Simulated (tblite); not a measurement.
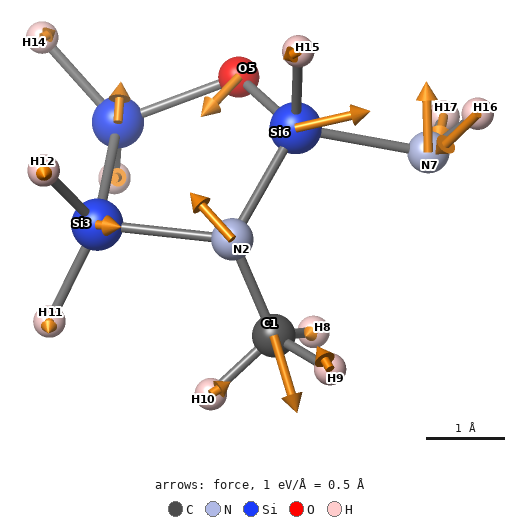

Starting geometry of CH₁₀N₂OSi₃ with the computed forces as orange arrows. Style: ball-and-stick. Shown at a tilt.

Method: GFN2-xTB geometry optimisation, gas phase (tblite). 

Question: What follows when this structure is relaxed?

Answer: It isn't relaxed: the largest force vector, on the C atom, is 2.11 eV/Å. The final displacements have little in common with the starting forces (cosine between the two patterns 0.12). The largest moves after the best rigid fit, 1.55 Å, are those of H atoms. Largest moves by element: H 1.55 Å, C 0.82 Å, Si 0.82 Å, N 0.75 Å, O 0.48 Å. Some distances before and after: N–Si 1.796 → 1.722 Å, Si–Si 2.236 → 2.300 Å, H–N 1.065 → 1.006 Å, N–Si 1.798 → 1.743 Å. Among the angles between lasting bonds that change: Si–N–Si 107.1° → 119.1°, N–Si–H 105.8° → 117.5°, Si–O–Si 112.9° → 124.3°. Among other motions, torsion angles change about Si–Si by about 25°. After 165 geometry steps the energy has fallen by 26.4 kcal/mol.

Timing: the GFN2-xTB geometry optimisation behind this (17 atoms in its input) took 1.1 s of wall time on one thread of Intel Xeon 6975P-C, with a peak memory of 0.18 GiB. The host was shared, so the time is rough.
